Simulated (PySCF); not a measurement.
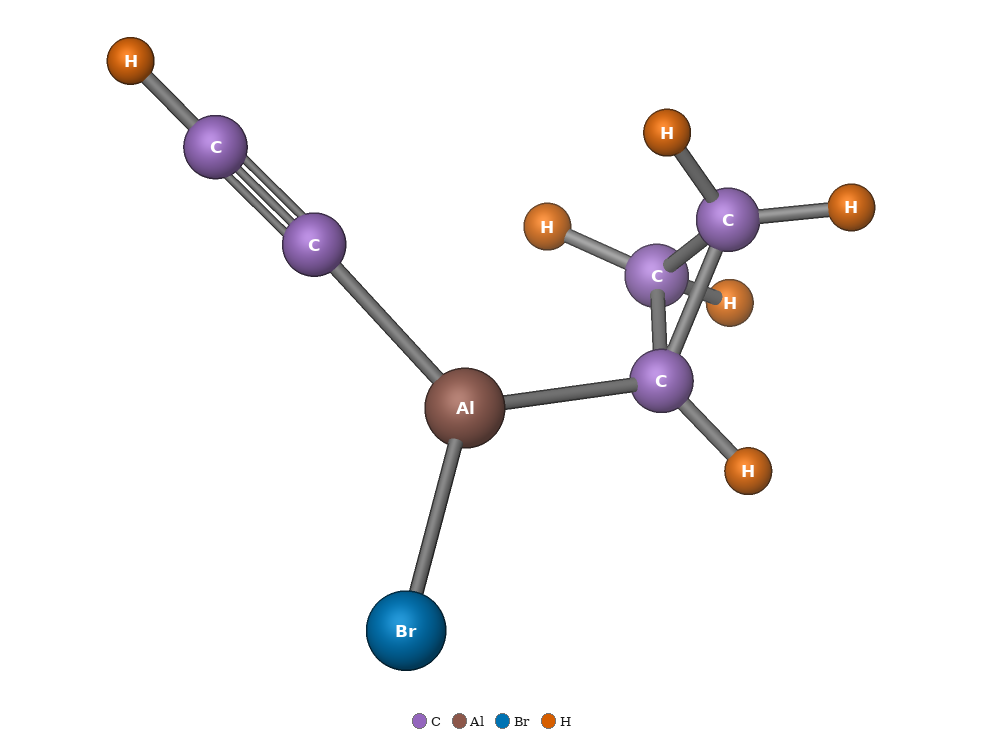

The geometry was computed by an optimisation with GFN2-xTB. No frequency run is at hand to confirm it as a minimum. Method: ωB97X-D/def2-SVPD, gas phase (PySCF 2.14.0). Excitations: vertical, linear response.

Predict the main results.

The species is C5H6AlBr (`C#[C][Al]([Br])[CH]1CC1`).
- dipole moment: 2.14 D
- HOMO energy (Kohn–Sham orbital): −9.76 eV
- LUMO energy (Kohn–Sham orbital): 0.21 eV
- HOMO–LUMO gap: 9.97 eV
- mean static polarisability: 100.1 bohr³
- lowest vertical singlet excitation: 5.42 eV
- its oscillator strength: 0.000
- brightest of the 8 lowest singlets: 6.84 eV
- its oscillator strength: 0.14

The geometry is semi-empirical. Around Al, Br such bond lengths and angles can be off by a tenth of an ångström or more and by several degrees, and values that hang on the shape move with them.

Run time: the TDDFT wB97X-D/def2-SVPD run behind this (13 atoms in its input) took 90 s (wall time) on one thread of Arm Neoverse N1, with a peak memory of 0.89 GiB. The host was shared, so the time is rough.
